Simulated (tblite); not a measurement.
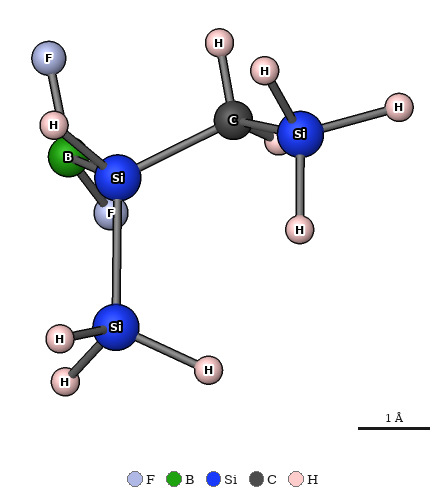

*The input geometry (ball-and-stick view, seen at a tilt).*

Bond lengths as drawn: B–F 1.44 to 1.46 Å, B–Si 1.95 Å, C–H 1.10 to 1.13 Å, C–Si 1.84 Å, H–Si 1.45 to 1.49 Å and Si–Si 2.21 Å.

**Run report: CH$_{9}$BF$_{2}$Si$_{3}$, geometry relaxation (part 1 of 4)**

- system: CH$_{9}$BF$_{2}$Si$_{3}$
- method: GFN2-xTB geometry optimisation, gas phase (tblite 0.8.0)

It belongs to a series of runs on one base structure; here: C replaced by Si.

**The program's output**
```
step      E/eV     max force
  0    -615.97749    3.391
  1    -616.49853    2.185
  2    -616.70507    2.111
  3    -616.78622    0.970
  4    -616.88408    1.098
  5    -616.92100    1.055
  6    -616.96146    0.478
  7    -616.97360    0.363
  8    -616.98788    0.440
  9    -616.99806    0.400
 10    -617.00776    0.252
 11    -617.01488    0.165
 12    -617.02013    0.158
 13    -617.02356    0.167
 14    -617.02573    0.095
 15    -617.02711    0.088
 16    -617.02833    0.089
 17    -617.02958    0.098
 18    -617.03085    0.084
 19    -617.03208    0.080
 20    -617.03325    0.085
 21    -617.03435    0.079
 22    -617.03538    0.073
 23    -617.03640    0.080
 24    -617.03756    0.089
 25    -617.03900    0.108
 26    -617.04062    0.107
 27    -617.04214    0.102
 28    -617.04335    0.085
 29    -617.04436    0.082
 30    -617.04545    0.082
 31    -617.04671    0.101
 32    -617.04799    0.095
 33    -617.04913    0.073
 34    -617.05005    0.079
 35    -617.05083    0.081
 36    -617.05170    0.095
 37    -617.05290    0.121
 38    -617.05447    0.172
 39    -617.05626    0.171
 40    -617.05788    0.108
 41    -617.05903    0.075
 42    -617.05983    0.070
 43    -617.06058    0.083
 44    -617.06139    0.078
 45    -617.06230    0.077
 46    -617.06321    0.077
 47    -617.06400    0.106
 48    -617.06493    0.100
 49    -617.06627    0.159
 50    -617.06784    0.186
 51    -617.06915    0.157
 52    -617.07045    0.094
 53    -617.07142    0.066
 54    -617.07212    0.058
 55    -617.07274    0.074
 56    -617.07345    0.088
 57    -617.07411    0.047
 58    -617.07438    0.159
 59    -617.07494    0.039
 60    -617.07510    0.029
 61    -617.07518    0.029
 62    -617.07529    0.030
 63    -617.07550    0.034
 64    -617.07585    0.054
 65    -617.07636    0.061
 66    -617.07689    0.050
 67    -617.07730    0.044
 68    -617.07767    0.051
 69    -617.07816    0.062
 70    -617.07894    0.070
 71    -617.07978    0.084
 72    -617.08025    0.111
 73    -617.08115    0.093
 74    -617.08195    0.095
 75    -617.08310    0.083
 76    -617.08411    0.103
 77    -617.08497    0.082
 78    -617.08563    0.081
 79    -617.08635    0.097
 80    -617.08720    0.070
 81    -617.08736    0.231
 82    -617.08795    0.181
 83    -617.08870    0.048
 84    -617.08894    0.079
 85    -617.08922    0.043
 86    -617.08959    0.068
 87    -617.08988    0.065
 88    -617.09013    0.086
 89    -617.09042    0.060
 90    -617.09082    0.041
 91    -617.09106    0.053
 92    -617.09115    0.045
 93    -617.09130    0.032
 94    -617.09136    0.030
 95    -617.09160    0.033
 96    -617.09171    0.028
 97    -617.09194    0.032
 98    -617.09206    0.032
 99    -617.09229    0.046
100    -617.09258    0.053
101    -617.09290    0.032
102    -617.09311    0.032
103    -617.09322    0.031
104    -617.09337    0.058
105    -617.09361    0.051
106    -617.09426    0.029
107    -617.09458    0.036
108    -617.09471    0.030
109    -617.09484    0.028
110    -617.09495    0.024
111    -617.09510    0.030
112    -617.09526    0.031
113    -617.09539    0.024
114    -617.09547    0.022
115    -617.09555    0.021
116    -617.09563    0.020
117    -617.09571    0.024
118    -617.09581    0.028
119    -617.09592    0.026
120    -617.09606    0.029
121    -617.09617    0.024
122    -617.09622    0.018
123    -617.09626    0.019
124    -617.09632    0.025
125    -617.09643    0.046
126    -617.09661    0.061
127    -617.09680    0.056
128    -617.09693    0.027
129    -617.09699    0.020
130    -617.09703    0.020
131    -617.09711    0.032
132    -617.09722    0.039
133    -617.09734    0.025
134    -617.09744    0.020
135    -617.09749    0.023
136    -617.09753    0.031
137    -617.09756    0.028
138    -617.09758    0.014
139    -617.09760    0.011
140    -617.09761    0.011
141    -617.09763    0.012
142    -617.09765    0.012
143    -617.09766    0.007
```

**Trajectory as extended XYZ (Å, eV, eV/Å), 50 of the 144 frames kept, from step=0 to step=143**
```
16
Properties=species:S:1:pos:R:3:forces:R:3 step=0 energy=-615.97749
F    -0.4791    3.4475    0.2678   -2.2010  -2.1560  -1.4170
B    -1.2411    2.2800   -0.1604    1.5140   1.9870  -2.0300
F    -1.7486    2.2636   -1.5049    0.9520   0.7940   2.9110
Si   -0.5019    0.5826    0.4618   -0.7700   1.1720   1.5510
Si   -1.8961   -1.1109    0.2122   -1.4470  -1.1490  -0.1250
C     1.1256    0.4038   -0.3721    1.3380   1.5540  -0.5940
Si    2.0260   -1.1718   -0.0416    1.3100  -1.1460   0.2050
H    -0.2509    0.7655    1.9192    0.1780  -0.1100  -0.0870
H    -2.1497   -1.7429    1.5170    0.0120  -0.0920  -0.1950
H    -3.2100   -0.5814   -0.2321    0.1840  -0.2500   0.0370
H    -1.4756   -2.1190   -0.7587   -0.0680  -0.0980   0.0160
H     1.0659    0.5508   -1.4595   -0.0980   0.1090   0.2930
H     1.7742    1.2313    0.0313   -0.4460  -0.5420  -0.5690
H     3.0929   -1.2957   -1.0636   -0.1600   0.0020   0.1610
H     1.1843   -2.3555   -0.1076   -0.1690  -0.1010  -0.0350
H     2.6766   -1.1390    1.2796   -0.1290   0.0280  -0.1230
16
Properties=species:S:1:pos:R:3:forces:R:3 step=3 energy=-616.78622
F    -0.5645    3.3991    0.2053   -0.3650   0.7800  -0.3660
B    -1.1669    2.3087   -0.2167    0.6680  -0.6980   0.0880
F    -1.7216    2.3158   -1.4127   -0.2290   0.7240  -0.1630
Si   -0.5332    0.6207    0.5069    0.0000  -0.2820   0.0690
Si   -1.9415   -1.1448    0.2088    0.0060   0.0270   0.0220
C     1.1569    0.4304   -0.3781   -0.1820  -0.2880   0.2330
Si    2.0655   -1.2022   -0.0378   -0.0290   0.0410  -0.0290
H    -0.2385    0.7624    1.9292    0.1980   0.0010   0.3470
H    -2.1523   -1.7534    1.5129   -0.1040  -0.2590   0.0500
H    -3.2123   -0.5929   -0.2340   -0.3000  -0.1330  -0.1120
H    -1.4794   -2.1277   -0.7602   -0.0740  -0.1510  -0.0360
H     1.0610    0.5603   -1.4555   -0.0720   0.1250   0.0650
H     1.7735    1.2304    0.0108    0.2320   0.2540  -0.1700
H     3.0942   -1.2989   -1.0623    0.2150  -0.1130  -0.1230
H     1.1767   -2.3603   -0.1094   -0.0300  -0.0040  -0.0230
H     2.6749   -1.1386    1.2813    0.0660  -0.0240   0.1470
16
Properties=species:S:1:pos:R:3:forces:R:3 step=6 energy=-616.96146
F    -0.6354    3.4660    0.1481    0.0260   0.1270   0.1330
B    -1.0762    2.2861   -0.2518   -0.0490   0.4570  -0.1320
F    -1.7376    2.4071   -1.3917   -0.1200  -0.1220  -0.0980
Si   -0.5273    0.5897    0.5410    0.2230   0.1870  -0.0330
Si   -1.9633   -1.1580    0.2103   -0.1100  -0.0490   0.0250
C     1.1582    0.4195   -0.3570    0.1990   0.0360  -0.0020
Si    2.0813   -1.2091   -0.0397    0.1230   0.0120  -0.0190
H    -0.2107    0.7604    1.9719    0.0580  -0.0350   0.0480
H    -2.1675   -1.7910    1.5143   -0.1000  -0.1650  -0.0810
H    -3.2485   -0.6177   -0.2479   -0.0520  -0.1750  -0.0160
H    -1.4922   -2.1475   -0.7624   -0.1020  -0.0130   0.0570
H     1.0473    0.5741   -1.4361   -0.1390  -0.0920   0.1650
H     1.7921    1.2476   -0.0201   -0.0390  -0.1120  -0.0380
H     3.1189   -1.3152   -1.0731    0.0240  -0.0830   0.0700
H     1.1723   -2.3602   -0.1131    0.0610   0.0790  -0.0190
H     2.6812   -1.1427    1.2960   -0.0010  -0.0510  -0.0600
16
Properties=species:S:1:pos:R:3:forces:R:3 step=9 energy=-616.99806
F    -0.6517    3.5099    0.1473   -0.0060   0.1210  -0.0020
B    -1.0589    2.3277   -0.2755   -0.0600  -0.1400   0.1520
F    -1.7567    2.4213   -1.3988    0.0240  -0.0110   0.0230
Si   -0.5030    0.5983    0.5457   -0.2250   0.3230  -0.0720
Si   -1.9753   -1.1601    0.2153    0.0960   0.1320   0.0460
C     1.1762    0.4136   -0.3477   -0.0320  -0.0510   0.0190
Si    2.0980   -1.2095   -0.0424    0.0630  -0.0690   0.0120
H    -0.1951    0.7557    1.9888    0.0110  -0.0130  -0.1040
H    -2.1858   -1.8242    1.5047   -0.0760  -0.0930  -0.0790
H    -3.2680   -0.6476   -0.2545   -0.0170  -0.1160   0.0100
H    -1.5093   -2.1555   -0.7559   -0.0690   0.0110   0.0480
H     1.0258    0.5661   -1.4152   -0.0550  -0.0990  -0.0970
H     1.7999    1.2452   -0.0316    0.1680   0.0780   0.0530
H     3.1325   -1.3315   -1.0695    0.0910  -0.0670   0.0040
H     1.1792   -2.3498   -0.1169    0.0330   0.0350  -0.0260
H     2.6846   -1.1506    1.2947    0.0520  -0.0410   0.0120
16
Properties=species:S:1:pos:R:3:forces:R:3 step=12 energy=-617.02013
F    -0.6638    3.5437    0.1469   -0.0800  -0.0100  -0.0890
B    -1.0607    2.3534   -0.2737   -0.0750   0.0650   0.0880
F    -1.7632    2.4243   -1.3967    0.0660   0.0630   0.0770
Si   -0.5094    0.6397    0.5407    0.0010  -0.1560   0.0270
Si   -1.9722   -1.1455    0.2239    0.0360   0.0620   0.0040
C     1.1844    0.4109   -0.3408   -0.1020   0.0700   0.0150
Si    2.1157   -1.2152   -0.0427   -0.0500   0.0720   0.0060
H    -0.1854    0.7521    1.9834   -0.0240   0.0490  -0.0780
H    -2.2067   -1.8557    1.4869   -0.0120   0.0100  -0.0570
H    -3.2809   -0.6818   -0.2562    0.0020  -0.0400   0.0260
H    -1.5286   -2.1567   -0.7444    0.0050   0.0650   0.0370
H     1.0072    0.5461   -1.4105    0.0800  -0.0590  -0.0010
H     1.8212    1.2459   -0.0349    0.0130  -0.0740  -0.0770
H     3.1529   -1.3506   -1.0656    0.0790  -0.0310   0.0060
H     1.1873   -2.3402   -0.1232   -0.0210  -0.0540  -0.0310
H     2.6946   -1.1615    1.2955    0.0810  -0.0310   0.0470
16
Properties=species:S:1:pos:R:3:forces:R:3 step=15 energy=-617.02711
F    -0.6736    3.5557    0.1399   -0.0190   0.0460   0.0310
B    -1.0696    2.3614   -0.2617   -0.0350   0.0150   0.0230
F    -1.7595    2.4311   -1.3906   -0.0200   0.0090  -0.0090
Si   -0.5134    0.6402    0.5403    0.0240   0.0060  -0.0130
Si   -1.9692   -1.1365    0.2265   -0.0690  -0.0510  -0.0130
C     1.1780    0.4138   -0.3386    0.0460  -0.0650  -0.0350
Si    2.1167   -1.2117   -0.0415    0.0150  -0.0310   0.0210
H    -0.1851    0.7565    1.9751   -0.0040   0.0400   0.0370
H    -2.2136   -1.8629    1.4762    0.0040   0.0180   0.0020
H    -3.2840   -0.6950   -0.2537   -0.0140   0.0090   0.0150
H    -1.5325   -2.1500   -0.7378    0.0500   0.0340  -0.0170
H     1.0102    0.5344   -1.4109    0.0330  -0.0200  -0.0170
H     1.8290    1.2403   -0.0432   -0.0320  -0.0110  -0.0480
H     3.1652   -1.3585   -1.0619   -0.0270   0.0110   0.0830
H     1.1885   -2.3420   -0.1283    0.0240   0.0100  -0.0190
H     2.7055   -1.1680    1.2987    0.0220  -0.0190  -0.0420
16
Properties=species:S:1:pos:R:3:forces:R:3 step=18 energy=-617.03085
F    -0.6857    3.5722    0.1402   -0.0300  -0.0140   0.0600
B    -1.0787    2.3729   -0.2528    0.0370  -0.0280  -0.0220
F    -1.7615    2.4385   -1.3873   -0.0330  -0.0070   0.0140
Si   -0.5109    0.6403    0.5389   -0.0360   0.0750  -0.0100
Si   -1.9767   -1.1367    0.2266    0.0380   0.0380  -0.0010
C     1.1804    0.4059   -0.3417   -0.0150  -0.0130  -0.0180
Si    2.1198   -1.2145   -0.0374   -0.0010  -0.0500   0.0200
H    -0.1846    0.7657    1.9760   -0.0030   0.0180  -0.0030
H    -2.2188   -1.8674    1.4704   -0.0010  -0.0080   0.0590
H    -3.2913   -0.7033   -0.2505   -0.0600   0.0360  -0.0100
H    -1.5273   -2.1412   -0.7369    0.0540  -0.0070  -0.0560
H     1.0163    0.5224   -1.4136   -0.0080  -0.0390  -0.0610
H     1.8299    1.2351   -0.0571    0.0070   0.0280   0.0040
H     3.1715   -1.3631   -1.0470    0.0340   0.0080   0.0030
H     1.1930   -2.3420   -0.1349   -0.0030  -0.0260  -0.0050
H     2.7171   -1.1759    1.2956    0.0190  -0.0110   0.0270
16
Properties=species:S:1:pos:R:3:forces:R:3 step=20 energy=-617.03325
F    -0.6955    3.5790    0.1464   -0.0430  -0.0440   0.0580
B    -1.0837    2.3775   -0.2474    0.0510   0.0230  -0.0600
F    -1.7646    2.4413   -1.3833   -0.0360   0.0000   0.0200
Si   -0.5125    0.6467    0.5365    0.0150  -0.0120   0.0020
Si   -1.9797   -1.1350    0.2261    0.0360   0.0400   0.0000
C     1.1811    0.3995   -0.3466   -0.0420   0.0460   0.0000
Si    2.1213   -1.2205   -0.0327   -0.0180   0.0260  -0.0020
H    -0.1856    0.7743    1.9756   -0.0030   0.0080  -0.0380
H    -2.2210   -1.8683    1.4715    0.0110   0.0120   0.0140
H    -3.2994   -0.7041   -0.2482   -0.0070   0.0150  -0.0010
H    -1.5177   -2.1344   -0.7413    0.0200   0.0260  -0.0170
H     1.0214    0.5111   -1.4214   -0.0220  -0.0510  -0.0050
H     1.8294    1.2330   -0.0661   -0.0050  -0.0170  -0.0020
H     3.1770   -1.3643   -1.0356    0.0630  -0.0020  -0.0400
H     1.1957   -2.3448   -0.1398   -0.0260  -0.0620   0.0060
H     2.7263   -1.1819    1.2949    0.0070  -0.0090   0.0650
16
Properties=species:S:1:pos:R:3:forces:R:3 step=23 energy=-617.03640
F    -0.7129    3.5824    0.1628   -0.0330  -0.0100   0.0320
B    -1.0823    2.3820   -0.2488    0.0010  -0.0090  -0.0180
F    -1.7743    2.4458   -1.3773   -0.0250   0.0290  -0.0050
Si   -0.5127    0.6525    0.5330    0.0220  -0.0380  -0.0270
Si   -1.9804   -1.1296    0.2251   -0.0180  -0.0040   0.0020
C     1.1778    0.3950   -0.3530    0.0260  -0.0360   0.0120
Si    2.1216   -1.2254   -0.0273    0.0240   0.0050  -0.0110
H    -0.1871    0.7859    1.9712    0.0090   0.0020  -0.0270
H    -2.2208   -1.8659    1.4741    0.0300   0.0420  -0.0600
H    -3.3080   -0.7022   -0.2452    0.0750  -0.0150   0.0160
H    -1.5030   -2.1215   -0.7487   -0.0260   0.0660   0.0360
H     1.0240    0.4914   -1.4312   -0.0410  -0.0260   0.0430
H     1.8277    1.2292   -0.0775   -0.0050  -0.0190  -0.0200
H     3.1897   -1.3650   -1.0257   -0.0160   0.0040   0.0140
H     1.1966   -2.3554   -0.1442    0.0350   0.0130   0.0230
H     2.7365   -1.1901    1.3013   -0.0580  -0.0050  -0.0110
16
Properties=species:S:1:pos:R:3:forces:R:3 step=26 energy=-617.04062
F    -0.7462    3.5880    0.1924   -0.0270  -0.0180  -0.0200
B    -1.0800    2.3899   -0.2552   -0.0670  -0.0600   0.0580
F    -1.7942    2.4596   -1.3696    0.0180   0.0580  -0.0030
Si   -0.5077    0.6556    0.5228   -0.0140   0.0440  -0.0230
Si   -1.9816   -1.1186    0.2250    0.0500   0.0450   0.0040
C     1.1781    0.3815   -0.3581    0.0430  -0.0800   0.0090
Si    2.1278   -1.2318   -0.0219    0.0350  -0.0710   0.0100
H    -0.1859    0.8022    1.9590    0.0190  -0.0040   0.0010
H    -2.2165   -1.8586    1.4662    0.0220  -0.0110   0.0270
H    -3.3088   -0.7050   -0.2392   -0.0160   0.0280  -0.0240
H    -1.4892   -2.0915   -0.7523   -0.0100  -0.0170  -0.0260
H     1.0168    0.4560   -1.4357   -0.0280   0.0040  -0.0010
H     1.8267    1.2200   -0.0984    0.0280   0.0120  -0.0280
H     3.2079   -1.3672   -1.0103   -0.0440   0.0080   0.0210
H     1.2058   -2.3674   -0.1460    0.0700   0.0540   0.0240
H     2.7394   -1.2037    1.3099   -0.0800   0.0090  -0.0280
16
Properties=species:S:1:pos:R:3:forces:R:3 step=29 energy=-617.04436
F    -0.7783    3.5859    0.2186   -0.0130  -0.0050   0.0030
B    -1.0906    2.3911   -0.2525   -0.0660   0.0300   0.0140
F    -1.8088    2.4768   -1.3628    0.0090   0.0230  -0.0160
Si   -0.5032    0.6622    0.5108    0.0440   0.0110   0.0370
Si   -1.9770   -1.1040    0.2246    0.0000  -0.0130  -0.0100
C     1.1822    0.3626   -0.3632   -0.0190   0.0450  -0.0140
Si    2.1362   -1.2436   -0.0159   -0.0080   0.0300   0.0000
H    -0.1838    0.8171    1.9460    0.0260  -0.0050   0.0200
H    -2.2076   -1.8501    1.4623    0.0260  -0.0170   0.0330
H    -3.3086   -0.7015   -0.2361   -0.0170   0.0360  -0.0260
H    -1.4769   -2.0650   -0.7591   -0.0130  -0.0440  -0.0360
H     1.0089    0.4236   -1.4402    0.0060  -0.0070  -0.0070
H     1.8278    1.2102   -0.1212    0.0330  -0.0320  -0.0360
H     3.2190   -1.3674   -0.9946    0.0320  -0.0110  -0.0430
H     1.2215   -2.3748   -0.1443   -0.0150  -0.0590   0.0060
H     2.7317   -1.2143    1.3163   -0.0260   0.0170   0.0760
```

Time and hardware: the GFN2-xTB geometry optimisation behind this (16 atoms in its input) took 0.94 s of wall time on one thread of Arm Neoverse V2, with a peak memory of 0.18 GiB. The host was shared with other jobs.
